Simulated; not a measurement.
Run report: SnPH₇O, molecular dynamics (part 1 of 3)

The run: molecular dynamics of SnPH₇O. Method and program: RHF/def2-SVP.

It belongs to a series of runs on one base structure; here: dynamics from the highest image of the converged band. Figures and captions count atoms from 1; the log counts them from 0 in places.

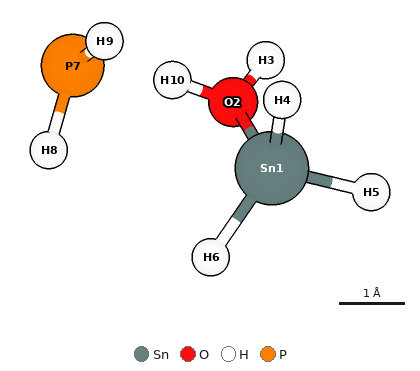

Fig. 1: The starting structure (ball-and-stick view, seen at a tilt; atoms are numbered from 1 in the order of the input). Sticks mark near contacts.

### Input file
```yaml
crystal:
  periodic: [false, false, false]
  atoms:
    - { symbol: Sn, position_ang: [-0.055425, -0.028418, -0.149191] }
    - { symbol: O, position_ang: [-0.245446, -0.410235, 1.93509] }
    - { symbol: H, position_ang: [-0.112862, 0.216857, 2.638523] }
    - { symbol: H, position_ang: [1.540232, 0.338777, -0.564107] }
    - { symbol: H, position_ang: [-0.979544, 1.410015, -0.057517] }
    - { symbol: H, position_ang: [-0.885875, -1.238273, -0.978674] }
    - { symbol: P, position_ang: [1.530933, -2.739898, 1.366206] }
    - { symbol: H, position_ang: [0.811417, -3.368731, 0.318356] }
    - { symbol: H, position_ang: [2.528523, -2.181617, 0.526186] }
    - { symbol: H, position_ang: [0.387544, -1.265375, 1.975725] }
basis:
  gaussian: { orbitals: def2-SVP }
hamiltonian:
  xc: hf
md:
  timestep: 0.5
  n_steps: 200
  ensemble: nve
  temperature: 300.0
  initial_velocities: maxwell_boltzmann
  seed: 6526
```

Launch command:
```bash
dft run input.yaml --threads 1 --pin off --max-ram 2048MiB --backend cpu --events-out ev --progress --plain --runs-dir out
```

### The program's output
```
Engine: dft, aarch64-unknown-linux-gnu
Functional definition: HF
  exchange = exact_x
  correlation = 0
1070 factors; integrals over basis functions are off by at most 3.6e-4 eV
mean field evaluation 1: about -17215.9445 eV, gradient 2.8e1 eV
mean field evaluation 2: about -17215.9486 eV, gradient 2.8e1 eV
mean field evaluation 4: about -17217.9929 eV, gradient 2.9e0 eV
mean field evaluation 8: about -17218.0243 eV, gradient 3.3e-4 eV
mean field -17218.02425959 eV, -632.7507207439 hartree, gradient 2.5e-5 eV, S^2 0.000000; 0 other end points of the search recorded, 0 dependent functions left out
the calculation of the forces begins
reference -17218.02425959 eV, -632.7507207439 hartree; 26, 26 occupied and 67, 67 virtual orbitals, 1070 factors
md step     0: t =     0.00 fs  T =   300.0 K  F+E_penalty+E_count = -17218.02425959 eV  E_kin = 0.310224 eV  conserved = -17217.71403559 eV  (27 SCF iters)
these checks for a lower state are left out or cut short: starts, cluster_reference, orbital_swaps, neighbouring_geometries, increment
1070 factors; integrals over basis functions are off by at most 3.6e-4 eV
mean field evaluation 16: about -17218.0149 eV, gradient 3.0e-5 eV
mean field -17218.01492258 eV, -632.7503776150 hartree, gradient 3.0e-5 eV, S^2 0.000000; 0 other end points of the search recorded, 0 dependent functions left out
the calculation of the forces begins
reference -17218.01492258 eV, -632.7503776150 hartree; 26, 26 occupied and 67, 67 virtual orbitals, 1070 factors
md step     1: t =     0.50 fs  T =   291.1 K  F+E_penalty+E_count = -17218.01492258 eV  E_kin = 0.301062 eV  conserved = -17217.71386093 eV  (24 SCF iters)
[... from here on the SCF iterations and repeated set-up lines of each step are left out, up to the last step ...]
md step     2: t =     1.00 fs  T =   268.6 K  F+E_penalty+E_count = -17217.99085497 eV  E_kin = 0.277763 eV  conserved = -17217.71309199 eV  (23 SCF iters)
md step     3: t =     1.50 fs  T =   243.7 K  F+E_penalty+E_count = -17217.96422928 eV  E_kin = 0.252037 eV  conserved = -17217.71219243 eV  (23 SCF iters)
md step     4: t =     2.00 fs  T =   229.1 K  F+E_penalty+E_count = -17217.94875811 eV  E_kin = 0.236891 eV  conserved = -17217.71186753 eV  (24 SCF iters)
md step     5: t =     2.50 fs  T =   229.2 K  F+E_penalty+E_count = -17217.94936900 eV  E_kin = 0.237001 eV  conserved = -17217.71236798 eV  (24 SCF iters)
md step     6: t =     3.00 fs  T =   237.3 K  F+E_penalty+E_count = -17217.95860397 eV  E_kin = 0.245391 eV  conserved = -17217.71321285 eV  (24 SCF iters)
md step     7: t =     3.50 fs  T =   241.6 K  F+E_penalty+E_count = -17217.96352935 eV  E_kin = 0.249797 eV  conserved = -17217.71373188 eV  (24 SCF iters)
md step     8: t =     4.00 fs  T =   234.1 K  F+E_penalty+E_count = -17217.95569711 eV  E_kin = 0.242035 eV  conserved = -17217.71366228 eV  (24 SCF iters)
md step     9: t =     4.50 fs  T =   215.0 K  F+E_penalty+E_count = -17217.93550447 eV  E_kin = 0.222324 eV  conserved = -17217.71318061 eV  (24 SCF iters)
md step    10: t =     5.00 fs  T =   190.8 K  F+E_penalty+E_count = -17217.90993642 eV  E_kin = 0.197327 eV  conserved = -17217.71260982 eV  (24 SCF iters)
md step    11: t =     5.50 fs  T =   169.7 K  F+E_penalty+E_count = -17217.88770383 eV  E_kin = 0.175501 eV  conserved = -17217.71220325 eV  (23 SCF iters)
md step    12: t =     6.00 fs  T =   157.7 K  F+E_penalty+E_count = -17217.87515721 eV  E_kin = 0.163065 eV  conserved = -17217.71209215 eV  (24 SCF iters)
md step    13: t =     6.50 fs  T =   156.4 K  F+E_penalty+E_count = -17217.87404222 eV  E_kin = 0.161735 eV  conserved = -17217.71230754 eV  (24 SCF iters)
md step    14: t =     7.00 fs  T =   162.6 K  F+E_penalty+E_count = -17217.88094787 eV  E_kin = 0.168155 eV  conserved = -17217.71279308 eV  (24 SCF iters)
md step    15: t =     7.50 fs  T =   169.1 K  F+E_penalty+E_count = -17217.88829674 eV  E_kin = 0.174911 eV  conserved = -17217.71338624 eV  (24 SCF iters)
md step    16: t =     8.00 fs  T =   167.6 K  F+E_penalty+E_count = -17217.88709161 eV  E_kin = 0.173288 eV  conserved = -17217.71380311 eV  (24 SCF iters)
md step    17: t =     8.50 fs  T =   152.5 K  F+E_penalty+E_count = -17217.87143805 eV  E_kin = 0.157718 eV  conserved = -17217.71372018 eV  (23 SCF iters)
md step    18: t =     9.00 fs  T =   126.0 K  F+E_penalty+E_count = -17217.84332850 eV  E_kin = 0.130300 eV  conserved = -17217.71302843 eV  (23 SCF iters)
md step    19: t =     9.50 fs  T =    98.4 K  F+E_penalty+E_count = -17217.81382071 eV  E_kin = 0.101715 eV  conserved = -17217.71210616 eV  (24 SCF iters)
md step    20: t =    10.00 fs  T =    82.5 K  F+E_penalty+E_count = -17217.79699979 eV  E_kin = 0.085330 eV  conserved = -17217.71166981 eV  (25 SCF iters)
md step    21: t =    10.50 fs  T =    84.4 K  F+E_penalty+E_count = -17217.79942084 eV  E_kin = 0.087326 eV  conserved = -17217.71209467 eV  (24 SCF iters)
md step    22: t =    11.00 fs  T =    98.4 K  F+E_penalty+E_count = -17217.81471981 eV  E_kin = 0.101728 eV  conserved = -17217.71299158 eV  (28 SCF iters)
md step    23: t =    11.50 fs  T =   111.7 K  F+E_penalty+E_count = -17217.82919635 eV  E_kin = 0.115549 eV  conserved = -17217.71364784 eV  (23 SCF iters)
md step    24: t =    12.00 fs  T =   114.7 K  F+E_penalty+E_count = -17217.83232623 eV  E_kin = 0.118627 eV  conserved = -17217.71369904 eV  (23 SCF iters)
md step    25: t =    12.50 fs  T =   105.7 K  F+E_penalty+E_count = -17217.82259625 eV  E_kin = 0.109331 eV  conserved = -17217.71326493 eV  (23 SCF iters)
md step    26: t =    13.00 fs  T =    90.4 K  F+E_penalty+E_count = -17217.80616341 eV  E_kin = 0.093492 eV  conserved = -17217.71267148 eV  (23 SCF iters)
md step    27: t =    13.50 fs  T =    77.2 K  F+E_penalty+E_count = -17217.79202324 eV  E_kin = 0.079822 eV  conserved = -17217.71220085 eV  (23 SCF iters)
md step    28: t =    14.00 fs  T =    73.0 K  F+E_penalty+E_count = -17217.78750944 eV  E_kin = 0.075497 eV  conserved = -17217.71201272 eV  (24 SCF iters)
md step    29: t =    14.50 fs  T =    80.7 K  F+E_penalty+E_count = -17217.79559549 eV  E_kin = 0.083436 eV  conserved = -17217.71215939 eV  (24 SCF iters)
md step    30: t =    15.00 fs  T =    98.0 K  F+E_penalty+E_count = -17217.81397645 eV  E_kin = 0.101373 eV  conserved = -17217.71260300 eV  (24 SCF iters)
md step    31: t =    15.50 fs  T =   118.5 K  F+E_penalty+E_count = -17217.83573839 eV  E_kin = 0.122537 eV  conserved = -17217.71320109 eV  (24 SCF iters)
md step    32: t =    16.00 fs  T =   133.5 K  F+E_penalty+E_count = -17217.85177970 eV  E_kin = 0.138092 eV  conserved = -17217.71368745 eV  (24 SCF iters)
md step    33: t =    16.50 fs  T =   136.7 K  F+E_penalty+E_count = -17217.85508806 eV  E_kin = 0.141355 eV  conserved = -17217.71373335 eV  (23 SCF iters)
md step    34: t =    17.00 fs  T =   128.1 K  F+E_penalty+E_count = -17217.84566404 eV  E_kin = 0.132487 eV  conserved = -17217.71317690 eV  (24 SCF iters)
md step    35: t =    17.50 fs  T =   116.3 K  F+E_penalty+E_count = -17217.83253818 eV  E_kin = 0.120226 eV  conserved = -17217.71231247 eV  (24 SCF iters)
md step    36: t =    18.00 fs  T =   113.3 K  F+E_penalty+E_count = -17217.82894897 eV  E_kin = 0.117124 eV  conserved = -17217.71182518 eV  (23 SCF iters)
md step    37: t =    18.50 fs  T =   125.7 K  F+E_penalty+E_count = -17217.84219135 eV  E_kin = 0.130026 eV  conserved = -17217.71216521 eV  (23 SCF iters)
md step    38: t =    19.00 fs  T =   149.0 K  F+E_penalty+E_count = -17217.86715278 eV  E_kin = 0.154114 eV  conserved = -17217.71303909 eV  (24 SCF iters)
md step    39: t =    19.50 fs  T =   171.0 K  F+E_penalty+E_count = -17217.89052215 eV  E_kin = 0.176780 eV  conserved = -17217.71374180 eV  (24 SCF iters)
md step    40: t =    20.00 fs  T =   181.1 K  F+E_penalty+E_count = -17217.90113248 eV  E_kin = 0.187284 eV  conserved = -17217.71384885 eV  (23 SCF iters)
md step    41: t =    20.50 fs  T =   177.2 K  F+E_penalty+E_count = -17217.89662852 eV  E_kin = 0.183195 eV  conserved = -17217.71343361 eV  (23 SCF iters)
md step    42: t =    21.00 fs  T =   164.4 K  F+E_penalty+E_count = -17217.88283840 eV  E_kin = 0.170021 eV  conserved = -17217.71281774 eV  (24 SCF iters)
md step    43: t =    21.50 fs  T =   151.6 K  F+E_penalty+E_count = -17217.86906131 eV  E_kin = 0.156761 eV  conserved = -17217.71230058 eV  (23 SCF iters)
md step    44: t =    22.00 fs  T =   146.3 K  F+E_penalty+E_count = -17217.86333533 eV  E_kin = 0.151277 eV  conserved = -17217.71205873 eV  (23 SCF iters)
md step    45: t =    22.50 fs  T =   152.1 K  F+E_penalty+E_count = -17217.86947429 eV  E_kin = 0.157319 eV  conserved = -17217.71215487 eV  (24 SCF iters)
md step    46: t =    23.00 fs  T =   167.7 K  F+E_penalty+E_count = -17217.88595747 eV  E_kin = 0.173396 eV  conserved = -17217.71256097 eV  (29 SCF iters)
md step    47: t =    23.50 fs  T =   186.9 K  F+E_penalty+E_count = -17217.90641250 eV  E_kin = 0.193261 eV  conserved = -17217.71315115 eV  (23 SCF iters)
md step    48: t =    24.00 fs  T =   201.2 K  F+E_penalty+E_count = -17217.92176097 eV  E_kin = 0.208079 eV  conserved = -17217.71368211 eV  (24 SCF iters)
md step    49: t =    24.50 fs  T =   203.4 K  F+E_penalty+E_count = -17217.92416786 eV  E_kin = 0.210335 eV  conserved = -17217.71383270 eV  (24 SCF iters)
md step    50: t =    25.00 fs  T =   192.0 K  F+E_penalty+E_count = -17217.91192949 eV  E_kin = 0.198535 eV  conserved = -17217.71339435 eV  (24 SCF iters)
md step    51: t =    25.50 fs  T =   173.8 K  F+E_penalty+E_count = -17217.89227410 eV  E_kin = 0.179715 eV  conserved = -17217.71255883 eV  (23 SCF iters)
md step    52: t =    26.00 fs  T =   160.6 K  F+E_penalty+E_count = -17217.87805819 eV  E_kin = 0.166110 eV  conserved = -17217.71194795 eV  (24 SCF iters)
md step    53: t =    26.50 fs  T =   160.9 K  F+E_penalty+E_count = -17217.87845599 eV  E_kin = 0.166361 eV  conserved = -17217.71209475 eV  (24 SCF iters)
md step    54: t =    27.00 fs  T =   172.5 K  F+E_penalty+E_count = -17217.89126635 eV  E_kin = 0.178404 eV  conserved = -17217.71286240 eV  (24 SCF iters)
md step    55: t =    27.50 fs  T =   185.0 K  F+E_penalty+E_count = -17217.90487246 eV  E_kin = 0.191274 eV  conserved = -17217.71359821 eV  (23 SCF iters)
md step    56: t =    28.00 fs  T =   187.6 K  F+E_penalty+E_count = -17217.90774778 eV  E_kin = 0.193947 eV  conserved = -17217.71380100 eV  (23 SCF iters)
md step    57: t =    28.50 fs  T =   176.7 K  F+E_penalty+E_count = -17217.89615166 eV  E_kin = 0.182700 eV  conserved = -17217.71345192 eV  (23 SCF iters)
md step    58: t =    29.00 fs  T =   156.7 K  F+E_penalty+E_count = -17217.87487301 eV  E_kin = 0.162034 eV  conserved = -17217.71283863 eV  (24 SCF iters)
md step    59: t =    29.50 fs  T =   136.2 K  F+E_penalty+E_count = -17217.85310917 eV  E_kin = 0.140835 eV  conserved = -17217.71227457 eV  (24 SCF iters)
md step    60: t =    30.00 fs  T =   123.4 K  F+E_penalty+E_count = -17217.83958607 eV  E_kin = 0.127622 eV  conserved = -17217.71196449 eV  (24 SCF iters)
md step    61: t =    30.50 fs  T =   123.0 K  F+E_penalty+E_count = -17217.83917771 eV  E_kin = 0.127183 eV  conserved = -17217.71199521 eV  (25 SCF iters)
md step    62: t =    31.00 fs  T =   134.5 K  F+E_penalty+E_count = -17217.85140226 eV  E_kin = 0.139045 eV  conserved = -17217.71235739 eV  (25 SCF iters)
md step    63: t =    31.50 fs  T =   152.4 K  F+E_penalty+E_count = -17217.87057265 eV  E_kin = 0.157626 eV  conserved = -17217.71294647 eV  (24 SCF iters)
md step    64: t =    32.00 fs  T =   168.3 K  F+E_penalty+E_count = -17217.88758362 eV  E_kin = 0.174040 eV  conserved = -17217.71354388 eV  (24 SCF iters)
md step    65: t =    32.50 fs  T =   173.7 K  F+E_penalty+E_count = -17217.89349927 eV  E_kin = 0.179665 eV  conserved = -17217.71383419 eV  (24 SCF iters)
md step    66: t =    33.00 fs  T =   165.3 K  F+E_penalty+E_count = -17217.88444162 eV  E_kin = 0.170891 eV  conserved = -17217.71355018 eV  (24 SCF iters)
md step    67: t =    33.50 fs  T =   147.6 K  F+E_penalty+E_count = -17217.86537821 eV  E_kin = 0.152626 eV  conserved = -17217.71275229 eV  (24 SCF iters)
md step    68: t =    34.00 fs  T =   132.3 K  F+E_penalty+E_count = -17217.84875952 eV  E_kin = 0.136787 eV  conserved = -17217.71197217 eV  (24 SCF iters)
md step    69: t =    34.50 fs  T =   130.1 K  F+E_penalty+E_count = -17217.84640417 eV  E_kin = 0.134562 eV  conserved = -17217.71184217 eV  (24 SCF iters)
md step    70: t =    35.00 fs  T =   143.0 K  F+E_penalty+E_count = -17217.86029706 eV  E_kin = 0.147851 eV  conserved = -17217.71244640 eV  (24 SCF iters)
md step    71: t =    35.50 fs  T =   162.6 K  F+E_penalty+E_count = -17217.88137055 eV  E_kin = 0.168138 eV  conserved = -17217.71323251 eV  (30 SCF iters)
md step    72: t =    36.00 fs  T =   177.8 K  F+E_penalty+E_count = -17217.89748343 eV  E_kin = 0.183875 eV  conserved = -17217.71360888 eV  (24 SCF iters)
md step    73: t =    36.50 fs  T =   182.7 K  F+E_penalty+E_count = -17217.90231805 eV  E_kin = 0.188898 eV  conserved = -17217.71342017 eV  (24 SCF iters)
md step    74: t =    37.00 fs  T =   179.2 K  F+E_penalty+E_count = -17217.89814897 eV  E_kin = 0.185263 eV  conserved = -17217.71288559 eV  (24 SCF iters)
md step    75: t =    37.50 fs  T =   174.6 K  F+E_penalty+E_count = -17217.89286175 eV  E_kin = 0.180547 eV  conserved = -17217.71231443 eV  (24 SCF iters)
md step    76: t =    38.00 fs  T =   177.3 K  F+E_penalty+E_count = -17217.89522834 eV  E_kin = 0.183298 eV  conserved = -17217.71193013 eV  (23 SCF iters)
md step    77: t =    38.50 fs  T =   192.9 K  F+E_penalty+E_count = -17217.91126673 eV  E_kin = 0.199429 eV  conserved = -17217.71183787 eV  (24 SCF iters)
md step    78: t =    39.00 fs  T =   222.8 K  F+E_penalty+E_count = -17217.94242989 eV  E_kin = 0.230384 eV  conserved = -17217.71204571 eV  (24 SCF iters)
md step    79: t =    39.50 fs  T =   264.0 K  F+E_penalty+E_count = -17217.98544571 eV  E_kin = 0.272973 eV  conserved = -17217.71247300 eV  (23 SCF iters)
md step    80: t =    40.00 fs  T =   310.2 K  F+E_penalty+E_count = -17218.03371259 eV  E_kin = 0.320781 eV  conserved = -17217.71293182 eV  (23 SCF iters)
md step    81: t =    40.50 fs  T =   355.2 K  F+E_penalty+E_count = -17218.08044530 eV  E_kin = 0.367320 eV  conserved = -17217.71312522 eV  (22 SCF iters)
md step    82: t =    41.00 fs  T =   397.1 K  F+E_penalty+E_count = -17218.12339292 eV  E_kin = 0.410638 eV  conserved = -17217.71275452 eV  (22 SCF iters)
md step    83: t =    41.50 fs  T =   442.4 K  F+E_penalty+E_count = -17218.16925258 eV  E_kin = 0.457458 eV  conserved = -17217.71179496 eV  (22 SCF iters)
md step    84: t =    42.00 fs  T =   505.6 K  F+E_penalty+E_count = -17218.23363627 eV  E_kin = 0.522875 eV  conserved = -17217.71076126 eV  (22 SCF iters)
md step    85: t =    42.50 fs  T =   602.1 K  F+E_penalty+E_count = -17218.33314950 eV  E_kin = 0.622624 eV  conserved = -17217.71052520 eV  (22 SCF iters)
md step    86: t =    43.00 fs  T =   736.0 K  F+E_penalty+E_count = -17218.47269583 eV  E_kin = 0.761040 eV  conserved = -17217.71165590 eV  (22 SCF iters)
md step    87: t =    43.50 fs  T =   892.9 K  F+E_penalty+E_count = -17218.63739952 eV  E_kin = 0.923345 eV  conserved = -17217.71405480 eV  (24 SCF iters)
md step    88: t =    44.00 fs  T =  1041.5 K  F+E_penalty+E_count = -17218.79427183 eV  E_kin = 1.076958 eV  conserved = -17217.71731396 eV  (24 SCF iters)
md step    89: t =    44.50 fs  T =  1139.1 K  F+E_penalty+E_count = -17218.89899861 eV  E_kin = 1.177956 eV  conserved = -17217.72104275 eV  (23 SCF iters)
md step    90: t =    45.00 fs  T =  1140.3 K  F+E_penalty+E_count = -17218.90356686 eV  E_kin = 1.179147 eV  conserved = -17217.72441967 eV  (23 SCF iters)
md step    91: t =    45.50 fs  T =  1011.0 K  F+E_penalty+E_count = -17218.77079572 eV  E_kin = 1.045437 eV  conserved = -17217.72535854 eV  (23 SCF iters)
md step    92: t =    46.00 fs  T =   759.1 K  F+E_penalty+E_count = -17218.50585804 eV  E_kin = 0.784938 eV  conserved = -17217.72091969 eV  (23 SCF iters)
md step    93: t =    46.50 fs  T =   467.9 K  F+E_penalty+E_count = -17218.19476184 eV  E_kin = 0.483829 eV  conserved = -17217.71093281 eV  (22 SCF iters)
md step    94: t =    47.00 fs  T =   285.0 K  F+E_penalty+E_count = -17217.99693356 eV  E_kin = 0.294749 eV  conserved = -17217.70218409 eV  (23 SCF iters)
md step    95: t =    47.50 fs  T =   328.2 K  F+E_penalty+E_count = -17218.04283827 eV  E_kin = 0.339355 eV  conserved = -17217.70348367 eV  (23 SCF iters)
md step    96: t =    48.00 fs  T =   579.5 K  F+E_penalty+E_count = -17218.31299390 eV  E_kin = 0.599215 eV  conserved = -17217.71377856 eV  (22 SCF iters)
md step    97: t =    48.50 fs  T =   898.6 K  F+E_penalty+E_count = -17218.65270361 eV  E_kin = 0.929243 eV  conserved = -17217.72346024 eV  (23 SCF iters)
md step    98: t =    49.00 fs  T =  1140.5 K  F+E_penalty+E_count = -17218.90583019 eV  E_kin = 1.179325 eV  conserved = -17217.72650564 eV  (28 SCF iters)
md step    99: t =    49.50 fs  T =  1241.6 K  F+E_penalty+E_count = -17219.00782179 eV  E_kin = 1.283880 eV  conserved = -17217.72394179 eV  (23 SCF iters)
md step   100: t =    50.00 fs  T =  1218.8 K  F+E_penalty+E_count = -17218.97975384 eV  E_kin = 1.260316 eV  conserved = -17217.71943779 eV  (23 SCF iters)
md step   101: t =    50.50 fs  T =  1123.5 K  F+E_penalty+E_count = -17218.87759309 eV  E_kin = 1.161789 eV  conserved = -17217.71580456 eV  (23 SCF iters)
md step   102: t =    51.00 fs  T =  1001.5 K  F+E_penalty+E_count = -17218.74956833 eV  E_kin = 1.035583 eV  conserved = -17217.71398524 eV  (23 SCF iters)
md step   103: t =    51.50 fs  T =   876.8 K  F+E_penalty+E_count = -17218.62007252 eV  E_kin = 0.906631 eV  conserved = -17217.71344103 eV  (23 SCF iters)
md step   104: t =    52.00 fs  T =   756.8 K  F+E_penalty+E_count = -17218.49582735 eV  E_kin = 0.782608 eV  conserved = -17217.71321972 eV  (22 SCF iters)
md step   105: t =    52.50 fs  T =   644.4 K  F+E_penalty+E_count = -17218.37915316 eV  E_kin = 0.666368 eV  conserved = -17217.71278544 eV  (22 SCF iters)
md step   106: t =    53.00 fs  T =   545.2 K  F+E_penalty+E_count = -17218.27594432 eV  E_kin = 0.563829 eV  conserved = -17217.71211564 eV  (23 SCF iters)
```

Time and hardware: the run behind this (10 atoms in its input) took 7.4 min on one thread of Arm Neoverse V1, with a peak memory of 0.19 GiB. The host was shared, so the time is rough. The program was a development build.
